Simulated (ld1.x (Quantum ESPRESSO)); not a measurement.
# Copper: generating and testing a PAW potential

Do these settings give a usable potential? It is generated, then checked for transferability, scattering, ghosts and hardness.

The numbers are computed with ld1.x (Quantum ESPRESSO) 7.5 (LDA (PW92), scalar-relativistic, spin-unpolarised reference atom).

### Step 1. The design

The settings as typed:

- element: copper (Cu, Z = 29)
- type: PAW
- frozen core: [Ne]
- valence charge: 19
- reference configuration: 3s2 3p6 3d10 4s1 4p0
- partial waves: 3s (bound): rcut 0.95, rcutus 1.10 bohr; 4s (bound): rcut 0.95, rcutus 1.10 bohr; 3p (bound): rcut 1.10, rcutus 1.30 bohr; 4p (bound, empty): rcut 1.10, rcutus 1.30 bohr; 3d (bound): rcut 1.25, rcutus 1.70 bohr; 3d channel at 1.4 Ry: rcut 1.25, rcutus 1.70 bohr
- local potential: all-electron potential smoothed inside 1.15 bohr (lloc = -1)
- core correction: Bessel-smoothed model core inside 0.90 bohr
- augmentation charge: BESSEL, radius 0.90 bohr

The nodes and maxima of the atom's own shells, from an earlier all-electron run, set the scale for the radii.

All-electron outer shells of the reference configuration (LDA (PW92), scalar-relativistic, ld1.x):

```
shell  level (eV)  outermost node (bohr)  outermost maximum (bohr)
   2s    -1060.39                   0.07                      0.20
   2p     -916.43                      –                      0.16
   3s     -114.15                   0.29                      0.61
   3p      -72.03                   0.26                      0.62
   3d       -5.32                      –                      0.60
   4s       -4.86                   0.89                      2.24
   4p       -0.78                   0.98                      3.52
```

### Step 2. The generation run

Cu.in

```
 &input
   title='Cu', zed=29., rel=1, dft='PW', iswitch=3,
   config='[Ar] 3d10 4s1 4p0',
   nld=3, rlderiv=1.85, eminld=-10.0, emaxld=5.0, deld=0.04
 /
 &inputp
   pseudotype=3, lpaw=.true., tm=.true., lloc=-1, rcloc=1.15,
   nlcc=.true., new_core_ps=.true., rcore=0.90,
   which_augfun='BESSEL', rmatch_augfun=0.90,
   file_pseudopw='Cu.UPF', file_wfcaegen='ae.wfc', file_wfcncgen='nc.wfc', file_beta='beta', file_chi='chi', file_wfcusgen='us.wfc'
 /
6
3S  1  0   2.00   0.00  0.95  1.10  0.0
4S  2  0   1.00   0.00  0.95  1.10  0.0
3P  2  1   6.00   0.00  1.10  1.30  0.0
4P  3  1   0.00   0.00  1.10  1.30  0.0
3D  3  2  10.00   0.00  1.25  1.70  0.0
3D  3  2   0.00   1.40  1.25  1.70  0.0
 &test
   configts(1)='3s2 3p6 3d10 4s1 4p0'
 /
```

Command:

```console
$ ld1.x < Cu.in > Cu.out
```

What the program wrote to Cu.out (without the banner and most projector matrices):

```text
     Program LD1 v.7.5
     --------------------------- All-electron run ----------------------------

     Cu
     scalar relativistic calculation

     atomic number is 29.00
     dft =PW   lsd =0 sic =0 latt =0  beta=0.20 tr2=1.0E-14
     Exchange-correlation= PW
                           (   1   4   0   0   0   0   0)
     mesh =1199 r(mesh) = 100.25372 a.u. xmin = -7.00 dx = 0.01250
     1 Ry =  13.60569312 eV, c = 137.03599908

     n l     nl                  e(Ry)          e(Ha)          e(eV)
     1 0     1S 1( 2.00)      -649.2397      -324.6199     -8833.3565
     2 0     2S 1( 2.00)       -77.9374       -38.9687     -1060.3921
     2 1     2P 1( 6.00)       -67.3560       -33.6780      -916.4252
     3 0     3S 1( 2.00)        -8.3899        -4.1949      -114.1499
     3 1     3P 1( 6.00)        -5.2942        -2.6471       -72.0317
     3 2     3D 1(10.00)        -0.3913        -0.1957        -5.3240
     4 0     4S 1( 1.00)        -0.3571        -0.1785        -4.8581
     4 1     4P 1( 0.00)        -0.0574        -0.0287        -0.7816

     final scf error:  2.2E-16 reached in  23 iterations

     Etot =   -3304.526658 Ry,   -1652.263329 Ha,  -44960.375630 eV

     Ekin =    3352.277485 Ry,    1676.138742 Ha,   45610.058723 eV
     Encl =   -7962.292048 Ry,   -3981.146024 Ha, -108332.502157 eV
     Eh   =    1435.291357 Ry,     717.645679 Ha,   19528.133752 eV
     Exc  =    -129.803453 Ry,     -64.901727 Ha,   -1766.065949 eV

     normalization and overlap integrals

     s(1S/1S) =  1.000000  <r> =   0.0522  <r2> =    0.0037  r(max) =   0.0341
     s(2S/2S) =  1.000000  <r> =   0.2357  <r2> =    0.0655  r(max) =   0.1960
     s(2P/2P) =  1.000000  <r> =   0.2066  <r2> =    0.0524  r(max) =   0.1585
     s(3S/3S) =  1.000000  <r> =   0.7133  <r2> =    0.5890  r(max) =   0.6112
     s(3P/3P) =  1.000000  <r> =   0.7502  <r2> =    0.6671  r(max) =   0.6189
     s(3D/3D) =  1.000000  <r> =   1.0469  <r2> =    1.5705  r(max) =   0.5961
     s(4S/4S) =  1.000000  <r> =   2.8944  <r2> =    9.8876  r(max) =   2.2428
     s(4P/4P) =  1.000000  <r> =   4.8673  <r2> =   29.4081  r(max) =   3.5173

     ------------------------ End of All-electron run ------------------------

     --------------------- Generating PAW atomic setup --------------------

      Generating local potential from pseudized AE potential:
      Matching radius rcloc =   1.1500

      Local pseudo, rcloc= 1.142 Estimated cut-off energy=    19.16 Ry

      Computing core charge for nlcc:

       r > 0.90 : true rho core
      Core charge pseudized with two Bessel functions
      Integrated core pseudo-charge :   0.05
      Wfc-us  3S rcutus= 1.114  Estimated cut-off energy=    42.93 Ry
      Wfc-us  4S rcutus= 1.114  Estimated cut-off energy=    85.91 Ry
      Wfc-us  3P rcutus= 1.294  Estimated cut-off energy=    50.55 Ry
      Wfc-us  4P rcutus= 1.294  Estimated cut-off energy=    94.92 Ry
      Wfc-us  3D rcutus= 1.704  Estimated cut-off energy=    40.23 Ry
      Wfc-us  3D rcutus= 1.704  Estimated cut-off energy=    73.73 Ry

     Required augmentation: BESSEL   radius:    0.900000
     Suggested rho cutoff for augmentation: 122.44 Ry

     Estimated PAW energy = -481.384458 Ryd

     The PAW screened D coefficients
     5.74192     2.20852     0.00000     0.00000     0.00000     0.00000
     2.20852     0.59578     0.00000     0.00000     0.00000     0.00000
     0.00000     0.00000    -3.49868    -0.04752     0.00000     0.00000
     0.00000     0.00000    -0.04752    -0.15044     0.00000     0.00000
     0.00000     0.00000     0.00000     0.00000    -1.03839    -0.70798
     0.00000     0.00000     0.00000     0.00000    -0.70798    -4.31263

     The PAW descreened D coefficients (US)
     2.50939     0.17074     0.00000     0.00000     0.00000     0.00000
     0.17074    -0.21449     0.00000     0.00000     0.00000     0.00000
     0.00000     0.00000     6.21457    -0.80257     0.00000     0.00000
     0.00000     0.00000    -0.80257    -0.69598     0.00000     0.00000
     0.00000     0.00000     0.00000     0.00000    14.64243     0.93164
     0.00000     0.00000     0.00000     0.00000     0.93164   -14.20267

     ------------------- End of pseudopotential generation -------------------

     [... the all-electron block is printed once more ...]


     Computing logarithmic derivative in   1.84776
     Computing logarithmic derivative in   1.84776
     Computing the partial wave expansion
     R is outside the sphere for l=    0 j= 0.00
     R is outside the sphere for l=    0 j= 0.00
     R is outside the sphere for l=    1 j= 0.00
     R is outside the sphere for l=    1 j= 0.00
     R is outside the sphere for l=    2 j= 0.00
     R is outside the sphere for l=    2 j= 0.00

     ---------------------- Testing the pseudopotential ----------------------

     Cu
     scalar relativistic calculation

     atomic number is 29.00   valence charge is 19.00
     dft = SLA  PW   NOGX NOGC   lsd =0 sic =0 latt =0  beta=0.20 tr2=1.0E-14
     mesh =1199 r(mesh) = 100.25372 xmin = -7.00 dx = 0.01250

     n l     nl             e AE (Ry)        e PS (Ry)    De AE-PS (Ry)
     1 0     3S   1( 2.00)       -8.38986       -8.38989        0.00003
     2 1     3P   1( 6.00)       -5.29423       -5.29427        0.00004
     3 2     3D   1(10.00)       -0.39130       -0.39135        0.00004
     2 0     4S   1( 1.00)       -0.35707       -0.35708        0.00001
     3 1     4P   1( 0.00)       -0.05745       -0.05747        0.00003

     eps = 7.6E-15  iter =  9

     Etot =   -3304.526658 Ry,   -1652.263329 Ha,  -44960.375630 eV
     Etotps =  -481.384433 Ry,    -240.692216 Ha,   -6549.568868 eV

     Ekin =     439.484343 Ry,     219.742172 Ha,    5979.489105 eV
     Encl =   -1144.303119 Ry,    -572.151559 Ha,  -15569.037075 eV
     Ehrt =     353.237821 Ry,     176.618911 Ha,    4806.045397 eV
     Ecxc =    -129.803479 Ry,     -64.901739 Ha,   -1766.066295 eV
     (Ecc =      -0.027982 Ry,      -0.013991 Ha,      -0.380712 eV)

     ---------------------- End of pseudopotential test ----------------------
```

Wall time 2.4 s (1 thread of Neoverse-V1, shared host). (Generation and the later configuration tests together.)

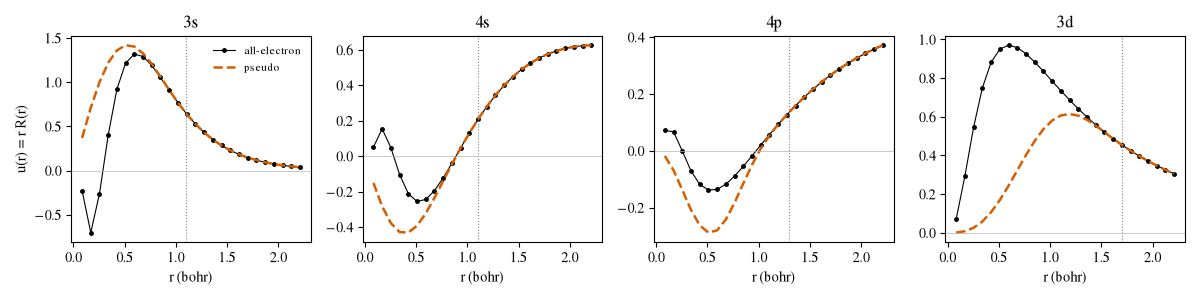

Bound waves of the atom and their pseudo partners (3s, 4s, 4p, 3d), with the matching radii dotted. The curves join 26 sampled radii, too few to resolve the innermost nodes.

[end of part 1 of 2]
